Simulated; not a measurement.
# Phonons of Al2Pd (Fm-3m) against volume

Wanted: mode Grüneisen parameters of Al2Pd (Fm-3m).

Program: an electronic-structure code. Level of theory: DFT PBEsol, scalar-relativistic, plane waves, PAW; PAW set soft_1. Results are calculated unless marked as measured.

## Step 1: Set-up

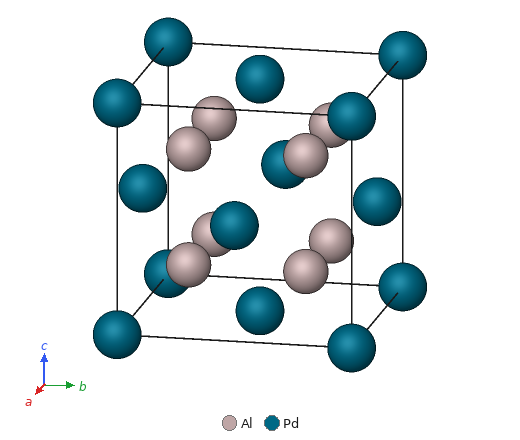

The starting structure, seen slightly off an axis (aluminium light grey, palladium blue). This picture shows the conventional cell, with its axes. Some periodic images of atoms are drawn too.

## Step 2: Response at finite wavevector

The cell comes from relaxations at this level that are not shown. Stability and thermal properties need the whole zone. Linear response on a 4×4×4 q mesh gives force constants as far as a supercell of that size would.

input.yaml reads:

```yaml
crystal:
  lattice:
    - [0.0, 2.9433668139, 2.9433668139]
    - [2.9433668139, 0.0, 2.9433668139]
    - [2.9433668139, 2.9433668139, 0.0]
  atoms:
    - { symbol: Al, position: [0.25, 0.25, 0.25] }
    - { symbol: Al, position: [0.75, 0.75, 0.75] }
    - { symbol: Pd, position: [0.0, 0.0, 0.0] }
kpoints:
  mp_grid: { grid: [12, 12, 12] }
hamiltonian:
  xc: pbesol
  pseudopotentials: { kind: paw, paw: { folder: soft_1 }, xc_functional: pbe }
scf:
  occupations: { method: methfessel_paxton, width: 0.2 }
output:
  eigenvalues: true
phonons:
  method: dfpt
  qmesh: [4, 4, 4]
  temperatures: { t_max: 1000, t_step: 50 }
  qpath:
    path:
      - [[0.0, 0.0, 0.0], [0.5, 0.0, 0.5], [0.625, 0.25, 0.625]]
      - [[0.375, 0.375, 0.75], [0.0, 0.0, 0.0], [0.5, 0.5, 0.5], [0.5, 0.25, 0.75], [0.5, 0.0, 0.5]]
    npoints: 10
```

Started as:

```
> dft run input.yaml --threads 4 --pin off --max-ram 10240MiB --backend cpu --events-out ev --progress --plain --runs-dir out
```

Numbers of over 12 decimals in the logs are rounded to 6 here.

The log of the run:

```text
Warning: phonons: the dynamical matrix that this run interpolates holds no multipole term above the dipole-dipole one, and a site of this crystal is no centre of inversion, so its interpolated transverse optical and acoustic branches and sound speeds can stay off near Gamma, and the density of states and the thermodynamics with them. What a run solves at a wave vector of phonons.qpoints, Gamma apart, where the deck admits one, is free of this, and under fd what a larger phonons.supercell samples
Engine: dft, aarch64-unknown-linux-gnu
Pseudopotentials: kind: paw
Pseudopotential: Al, paw, valence charge 3, recommended cutoff 420 eV (normal), soft_1/Al.paw
Pseudopotential: Pd, paw, valence charge 18, recommended cutoff 420 eV (normal), soft_1/Pd.paw
Functional definition: PBEsol
  exchange = pbesol_x
  correlation = pbesol_c
Crystal: 3 atoms, lattice volume = 50.999 Å³
Basis set: ecut = 420 eV, 965 PW (Γ), exchange–correlation on 60×60×60 points (8 copies of the dense FFT grid, shifted against one another)
Bands: 16, of which v1, the nominal top of the filled ones, is band 12 counted from 1 (11 counted from 0)
Symmetry: 48 space group operations
k-points: 72 of 1728
Non-local potential: Al, projectors of the file, l = 0: 2, l = 1: 2, l = 2: 1
Non-local potential: Pd, projectors of the file, l = 0: 2, l = 1: 2, l = 2: 2, l = 3: 1
PAW form: soft (Blöchl's): semilocal exchange-correlation on the pseudo side does not see the compensation charge
PAW frozen core: Al, regenerated for the run's functional, and the local potential with it (the file was generated under x = pbe(κ = 0.804, μ = 0.219515), c = pbe(β = 0.066725))
PAW frozen core: Pd, regenerated for the run's functional, and the local potential with it (the file was generated under x = pbe(κ = 0.804, μ = 0.219515), c = pbe(β = 0.066725))
PAW one-centre angular grid: Al, 110 points (default); XC on 64 Gauss nodes
PAW one-centre angular grid: Pd, 590 points (default); XC on 64 Gauss nodes
Initial density: superposition of atomic densities (chi_scale 0.1, normalization cell, long waves kept (reshape's long-wave potential 0.00 eV rms))
Initial wavefunctions: pseudopotential atomic-orbital guess
Functional: x = pbesol(κ = 0.804, μ = 0.123457), c = pbesol(β = 0.046)
SCF iter   1: F=—  HF=-7962.576103 eV  |F-HF|=—  |Δ(HF+E_count)|=         —  Δρ=2.06e-1  dr2=3.06e1  ethr=3.10e-3  ⟨swp⟩=5.1  Hψ=5792  notcnv=0
preconditioner: auto → Kerker (q_TF=auto, 2.406 Å⁻¹)  [metal: Δε(μ)=0.036 eV  Ē_g=7.025 eV  σ=0.200 eV  W_gap=0.15  n_scr=14 (ndim 8)  ℏωp=20.8 eV  f_vac=0.000  D(μ)=2.28/eV (n_scr^D=14)]
SCF iter   2: F=—  HF=-7958.678882 eV  |F-HF|=—  |Δ(HF+E_count)|=    3.90e0  S|Δr|=    0.00e0  Δρ=8.51e-2  dr2=5.72e0  ethr=3.10e-3  ⟨swp⟩=2.3  Hψ=2879  notcnv=0  defer=15
SCF iter   3: F=—  HF=-7957.705137 eV  |F-HF|=—  |Δ(HF+E_count)|=   9.74e-1  S|Δr|=    0.00e0  Δρ=1.81e-2  dr2=2.98e-1  ethr=3.10e-3  ⟨swp⟩=2.2  Hψ=2346  notcnv=0  defer=17
SCF iter   4: F=—  HF=-7957.636040 eV  |F-HF|=—  |Δ(HF+E_count)|=   6.91e-2  S|Δr|=    0.00e0  Δρ=2.84e-3  dr2=4.42e-3  ethr=1.24e-3  ⟨swp⟩=1.3  Hψ=1749  notcnv=0  defer=15
SCF iter   5: F=—  HF=-7957.634962 eV  |F-HF|=—  |Δ(HF+E_count)|=   1.08e-3  S|Δr|=    0.00e0  Δρ=6.46e-4  dr2=4.60e-4  ethr=1.84e-5  ⟨swp⟩=1.9  Hψ=1582  notcnv=0  defer=15
SCF iter   6: F=—  HF=-7957.634852 eV  |F-HF|=—  |Δ(HF+E_count)|=   1.10e-4  S|Δr|=    0.00e0  Δρ=2.19e-4  dr2=2.84e-5  ethr=1.92e-6  ⟨swp⟩=2.4  Hψ=1770  notcnv=0  defer=17
SCF iter   7: F=—  HF=-7957.634857 eV  |F-HF|=—  |Δ(HF+E_count)|=   5.50e-6  S|Δr|=    0.00e0  Δρ=5.75e-5  dr2=2.98e-6  ethr=1.18e-7  ⟨swp⟩=2.1  Hψ=1706  notcnv=0  defer=17
SCF iter   8: F=—  HF=-7957.634857 eV  |F-HF|=—  |Δ(HF+E_count)|=   4.14e-7  S|Δr|=    0.00e0  Δρ=1.32e-5  dr2=1.33e-7  ethr=1.24e-8  ⟨swp⟩=2.0  Hψ=1586  notcnv=0  defer=17
SCF iter   9: F=—  HF=-7957.634857 eV  |F-HF|=—  |Δ(HF+E_count)|=   1.52e-7  S|Δr|=    0.00e0  Δρ=1.82e-6  dr2=1.11e-9  ethr=5.54e-10  ⟨swp⟩=2.0  Hψ=1677  notcnv=0  defer=17
SCF iter  10: F=—  HF=-7957.634857 eV  |F-HF|=—  |Δ(HF+E_count)|=  7.82e-11  S|Δr|=    0.00e0  Δρ=2.80e-7  dr2=3.21e-11  ethr=4.63e-12  ⟨swp⟩=2.4  Hψ=1714  notcnv=0  defer=17
SCF iter  11: F=-7957.634857 eV  HF=-7957.634857 eV  |F-HF|=3.64e-12  |Δ(HF+E_count)|=  1.73e-11  S|Δr|=    0.00e0  Δρ=4.59e-8  dr2=7.70e-13  ethr=1.00e-12  ⟨swp⟩=6.0  Hψ=4742  notcnv=0
the search or the solves at the SCF's close seem to have found levels that the self-consistency loop had missed (the run counts 1). By its estimate they hold under 1e-12 electrons; where the run keeps them, the occupations were computed again with them
SCF 1 converged in 11 iterations: F = -7957.634857 eV  dr2 = 7.70e-13
  greatest PAW one-centre occupation: 0.999 electrons in one spin orbital (limit 2), on the Pd atom at site 2 (counted from 0), in its partial waves of l = 0
Initial density: read from a saved state, or passed on in memory by an earlier SCF of this step, an earlier step, the calling program or the single point that the run made first
iter 1 solved again at ethr=1.23e-8 eV; its pass at ethr=3.10e-3 eV (dr2=2.95e-6 eV) is discarded
SCF iter   1: F=—  HF=-7957.634855 eV  |F-HF|=—  |Δ(HF+E_count)|=         —  Δρ=9.54e-8  dr2=4.74e-12  ethr=1.23e-8  ⟨swp⟩=4.0  Hψ=9241  notcnv=0
eigensolver tolerance schedule: the retry pair's looser diagonalisation over-reported the residual by 621456.81 of it (diagonalisation noise at an unbounded share of the residual, at the tolerance the schedule requests for it); recorded, not acted on — ethr = c·dr2/N_el stays at c = 1.0e-1
preconditioner: auto → Kerker (q_TF=auto, 2.406 Å⁻¹)  [metal: Δε(μ)=0.016 eV  Ē_g=8.001 eV  σ=0.200 eV  W_gap=0.07  n_scr=14 (ndim 8)  ℏωp=20.8 eV  f_vac=0.000  D(μ)=1.41/eV (n_scr^D=14)]
SCF iter   2: F=—  HF=-7957.634857 eV  |F-HF|=—  |Δ(HF+E_count)|=   1.73e-6  S|Δr|=    0.00e0  Δρ=4.40e-8  dr2=5.84e-13  ethr=1.00e-12  ⟨swp⟩=5.9  Hψ=4803  notcnv=0
SCF iter   3: F=-7957.634857 eV  HF=-7957.634857 eV  |F-HF|=0.00e0  |Δ(HF+E_count)|=  2.73e-12  S|Δr|=    0.00e0  Δρ=2.64e-8  dr2=2.53e-13  ethr=1.00e-12  ⟨swp⟩=1.0  Hψ=2605  notcnv=0
SCF 2 converged in 3 iterations: F = -7957.634857 eV  dr2 = 2.53e-13
phonons: the bands overlap, so this run is a metal and interpolates without the dipole-dipole term. If the crystal is really an insulator or semiconductor, its LO-TO splitting is missing
NSCF: frozen V_eff on 72 k-points
WARN: eigensolver did not converge in 9 slots of this pass, the one above among them; of largest residual over every band (k=66): 1 band(s) unlocked (lowest unlocked band 15, counted from 0; max residual 3.53e-2 eV among the unlocked bands, 3.53e-2 eV over every band); of lowest unlocked band (k=7): band 15
NSCF: frozen V_eff on 163 k-points
DFPT response loops at q = (0, 0, 0) (fractional): preconditioner auto → Kerker (q_TF=auto, 2.406 Å⁻¹) (partly filled bands, converged f_vac=0.000); β = 1.00, the filter's whole step (`scf.mixing.beta` (0.50) is not read by the response loops under this deck's `scf.mixing.preconditioner`; to damp them name `kerker` or `kerker_dos`, under which they read `scf.mixing.beta`, and type it under 1.00, their step now; both keys bind the ground state too); Broyden in place of MSR1
NSCF: frozen V_eff on 1872 k-points
DFPT response loops at q = (0, 0, 0.25) (fractional): mixed as the last ones told, above
NSCF: frozen V_eff on 952 k-points
DFPT response loops at q = (0, 0, -0.5) (fractional): mixed as the last ones told, above
NSCF: frozen V_eff on 1020 k-points
DFPT response loops at q = (0, 0.25, 0.25) (fractional): mixed as the last ones told, above
NSCF: frozen V_eff on 3456 k-points
DFPT response loops at q = (0, 0.25, -0.5) (fractional): mixed as the last ones told, above
NSCF: frozen V_eff on 1872 k-points
DFPT response loops at q = (0, 0.25, -0.25) (fractional): mixed as the last ones told, above
NSCF: frozen V_eff on 560 k-points
DFPT response loops at q = (0, -0.5, -0.5) (fractional): mixed as the last ones told, above
NSCF: frozen V_eff on 1020 k-points
DFPT response loops at q = (0.25, -0.5, -0.25) (fractional): mixed as the last ones told, above
SCF converged after 11 iterations
Stability not checked: this state was not tested for a lower state beside it, because cold or Methfessel-Paxton smearing, or corrected tetrahedra, fill the levels in a way that the test cannot read (fill_not_monotonic; see scf.lower_state_search)
Free energy (F): -7957.634857 eV
Harris-Foulkes:  -7957.634857 eV  (|F-HF|=3.64e-12)
Internal energy: -7957.631871 eV  (E = F + TS)
E sigma→0 (E₀):  -7957.634110 eV
Entropy (-TS):   -0.002986 eV (-0.995 meV/atom)
Fermi energy:    10.443479 eV
--- Per-component energies (eV) ---
  E_band       = -292.110559
  E_kinetic    = 495.823904
  E_local      = -3126.362548  (includes V_loc(G=0)·N_el)
  E_nonlocal   = 389.505441
  E_hartree    = 1308.577681
  E_xc         = -214.205145
  E_vxc        = -235.762158  (∫ρ·V_xc dr)
  E_paw        = -4657.681157  (= ΣΔE_a)
  E_vpaw       = -432.470822  (= ΣTr[D̂ρ^β])
  E_aug_tail   = 0.000219  (compensation charges beyond the density's cutoff)
  E_ewald      = -2153.631070
  E_core_change = 0.340803  (= ΣΔE_core)
  E_smearing   = -0.002986  (= −TS)
  E_closure    = -0.000000  (closes the sum)
  Σ components = -7957.634857   (vs F -7957.634857, Δ=0.00e0)
--- Band table (eV; the first three rows and the last of 72) ---
  k-point 0: bands = [... 8 lower, 6.6872, 6.6872, 13.6798, 14.4357, 14.4357, 14.4357, 15.0071, 15.0071]
  k-point 1: bands = [... 8 lower, 6.6783, 6.6783, 12.8662, 13.9193, 13.9611, 13.9611, 15.5489, 15.5489]
  k-point 2: bands = [... 8 lower, 6.6635, 6.6635, 11.2117, 13.3262, 13.3262, 14.1176, 15.8827, 15.8827]
  k-point 71: bands = [... 8 lower, 6.5894, 7.3145, 7.5598, 7.5598, 9.2426, 15.2906, 15.2906, 16.4393]
--- Phonons (Γ-DFPT): 2 representative perturbations + reference (Σ response iterations 6) ---
  ASR residual: 6.685e-5 → 0.000e0 eV/Å²; symmetrization residual: 2.800e-6 eV/Å²
  ASR residual per site (eV/Å²): 3.74e-6 3.74e-6 6.68e-5
  Γ frequencies (cm⁻¹): 0.00 0.00 0.00 242.41 242.41 242.41 278.69 278.69 278.69
--- Phonons (arbitrary-q DFPT): 8 irreducible q on the 4×4×4 mesh ---
  q = [0.0000, 0.0000, 0.0000] (star 1, of the zone-centre solve; hermiticity 7.24e-7, symmetrization 1.73e-12): -0.00 -0.00 0.00 242.41 242.41 242.41 278.69 278.69 278.69
  q = [0.0000, 0.0000, 0.2500] (star 8, 2 solved perturbations on 936 of 1728 k-point pairs; hermiticity 1.22e-6, symmetrization 1.32e-12): 57.21 57.21 117.48 237.03 246.57 246.57 273.00 273.00 274.71
  q = [0.0000, 0.0000, -0.5000] (star 4, 2 solved perturbations on 476 of 1728 k-point pairs; hermiticity 7.22e-7, symmetrization 6.46e-13): 84.32 84.32 157.75 254.25 254.25 254.49 256.58 265.66 265.66
  q = [0.0000, 0.2500, 0.2500] (star 6, 4 solved perturbations in 1608 linear systems a pass and spin channel, the states on 510 of 1728 k-point pairs; hermiticity 1.44e-6, symmetrization 3.35e-13): 76.01 76.01 124.47 230.16 230.24 230.24 263.53 292.51 292.51
  q = [0.0000, 0.2500, -0.5000] (star 24, 4 solved perturbations in 5328 linear systems a pass and spin channel, the states on 1728 of 1728 k-point pairs; hermiticity 8.95e-7, symmetrization 1.08e-12): 95.90 102.00 147.14 211.88 229.40 235.15 285.44 286.47 294.46
  q = [0.0000, 0.2500, -0.2500] (star 12, 4 solved perturbations in 2892 linear systems a pass and spin channel, the states on 936 of 1728 k-point pairs; hermiticity 8.03e-7, symmetrization 5.23e-13): 77.62 98.26 139.58 215.11 249.03 255.52 265.11 266.80 302.88
  q = [0.0000, -0.5000, -0.5000] (star 3, 4 solved perturbations in 886 linear systems a pass and spin channel, the states on 280 of 1728 k-point pairs; hermiticity 1.07e-6, symmetrization 6.50e-13): 123.48 123.48 166.24 197.86 215.78 215.78 296.32 298.42 298.42
  q = [0.2500, -0.5000, -0.2500] (star 6, 4 solved perturbations in 1544 linear systems a pass and spin channel, the states on 510 of 1728 k-point pairs; hermiticity 1.06e-6, symmetrization 7.30e-13): 90.85 133.08 133.08 198.10 213.52 262.23 262.23 299.38 314.42
  sum rule: each row above includes the acoustic sum rule's correction from the zone centre's row sums; it moved no ω² by more than (0.41 cm⁻¹)²
  mesh force constants: q→R imaginary residual 3.30e-18; ASR residual 6.685e-5 → 0.000e0 eV/Å²; symmetrization residual 5.329e-15 eV/Å²
  interpolated dispersion: 62 rows × 9 modes
  density of states and harmonic sums: on the 20×20×20 q-mesh, interpolated from the force constants of a 4×4×4 supercell (no non-analytic term)
  largest difference from the sums on the solved wave vectors: F 1.39e-2 eV, S 1.79e-5 and C_V 4.01e-6 eV/K
  zero-point energy: 0.115536 eV/cell   skipped modes (ω ≤ 0): 3   left out of the sums: 4.17e-5 of the cell's modes: C_V's classical limit lies that fraction below 3 k_B per atom; for a crystal, a wire or a layer, F and S can be off by more, and a phonons.interpolated_qmesh denser along its periods is the remedy for the sampling
```

The job ended after 5.1 min (4 threads of Arm Neoverse V2, shared host; peak memory 3 GiB; 20 min of CPU time).

Numbers from this step:

- volume per atom: 17.00 Å³
- gap on the k-mesh: 0 eV
- sum-rule residual before enforcement: 6.68e-5 eV/Å²
- lowest frequency on the path: 0 cm⁻¹
- point group: m-3m
- highest frequency on the path or at a solved wavevector: 314.4 cm⁻¹
- mean frequency: 207.1 cm⁻¹
- Debye temperature (second moment): 411 K
- logarithmic mean frequency: 187.6 cm⁻¹
- highest optical mode at the zone centre (no LO-TO term): 278.7 cm⁻¹
- lowest optical zone-centre mode: 242.4 cm⁻¹
- lowest mode on the q mesh (acoustic modes at Γ apart): 57.21 cm⁻¹
- zero-point energy per atom: 38.51 meV
- heat capacity at 300 K: 22.77 J/(mol atoms K)
- vibrational entropy at 300 K: 28.71 J/(mol atoms K)
- edges of the widest gap between branches, on path and mesh: 166.2, 197.4 cm⁻¹

Frequencies (cm⁻¹) solved at each irreducible wavevector; negative means imaginary. Frequencies by wavevector, by row:

```tsv
q in reciprocal lattice units	star	mode 1	mode 2	mode 3	mode 4	mode 5	mode 6	mode 7	mode 8	mode 9
0 0 0	1	0	0	0	242.4	242.4	242.4	278.7	278.7	278.7
0 0 0.25	8	57.2	57.2	117.5	237	246.6	246.6	273	273	274.7
0 0 -0.5	4	84.3	84.3	157.8	254.2	254.2	254.5	256.6	265.7	265.7
0 0.25 0.25	6	76	76	124.5	230.2	230.2	230.2	263.5	292.5	292.5
0 0.25 -0.5	24	95.9	102	147.1	211.9	229.4	235.2	285.4	286.5	294.5
0 0.25 -0.25	12	77.6	98.3	139.6	215.1	249	255.5	265.1	266.8	302.9
0 -0.5 -0.5	3	123.5	123.5	166.2	197.9	215.8	215.8	296.3	298.4	298.4
0.25 -0.5 -0.25	6	90.8	133.1	133.1	198.1	213.5	262.2	262.2	299.4	314.4
```

Symmetry leaves 8 wavevectors to solve. The lowest mode among them, the acoustic zeros apart, lies at q = (0, 0, 0.25) and is real, 57.2 cm⁻¹.

## Step 3: Relaxing at another volume, volume ratio 0.97

The volume is scaled by 0.97 and held; symmetry leaves nothing to relax, so this is a single point. The modes can then be followed against volume.

input.yaml, the sections that differ from step 2:

```yaml
crystal:
  lattice:
    - [0.0, 2.9136338031, 2.9136338031]
    - [2.9136338031, 0.0, 2.9136338031]
    - [2.9136338031, 2.9136338031, 0.0]
  atoms:
    - { symbol: Al, position: [0.25, 0.25, 0.25] }
    - { symbol: Al, position: [0.75, 0.75, 0.75] }
    - { symbol: Pd, position: [0.0, 0.0, 0.0] }
output:
  forces: true
  stress: true
  eigenvalues: true
# kpoints, hamiltonian, scf: as in step 2
# phonons: removed
```

The log of the run:

```text
[...]
Crystal: 3 atoms, lattice volume = 49.469 Å³
Basis set: ecut = 420 eV, 941 PW (Γ), exchange–correlation on 60×60×60 points (8 copies of the dense FFT grid, shifted against one another)
Bands: 16, of which v1, the nominal top of the filled ones, is band 12 counted from 1 (11 counted from 0)
Symmetry: 48 space group operations
[...]
k-points: 72 of 1728
[...]
--- Band table (eV; the first three rows and the last of 72) ---
  k-point 0: bands = [... 8 lower, 6.9978, 6.9978, 14.3745, 14.8982, 14.8982, 14.8982, 15.5920, 15.5920]
  k-point 1: bands = [... 8 lower, 6.9885, 6.9885, 13.3872, 14.4529, 14.4529, 14.5573, 16.1097, 16.1097]
  k-point 2: bands = [... 8 lower, 6.9733, 6.9733, 11.6816, 13.8178, 13.8178, 14.7615, 16.4516, 16.4516]
  k-point 71: bands = [... 8 lower, 6.9083, 7.6688, 7.9358, 7.9358, 9.6533, 15.8630, 15.8630, 16.9327]
[key lines of the parts left out:]
SCF converged after 9 iterations
Free energy (F): -7957.616787 eV
Fermi energy:    10.887343 eV
P = ⅓ Tr σ = 3.8893 GPa (38.893 kbar)
```

The job ended after 1 s (4 threads; peak memory 0.35 GiB; 3.4 s of CPU time).

This step gave:

- pressure: 3.889 GPa
- volume per atom: 16.49 Å³

The run ends at a pressure of 3.89 GPa.

[end of part 1 of 2]

[Logs are printed without paths, hosts, clocks, repeated set-up lines and the standing remarks that a program may print on its own settings, such as how far it seeks lower states.]

[Hosts, paths, dates, database ids (printed as entryN), source tags and the programs' standing remarks are cut or masked in the printed files.]
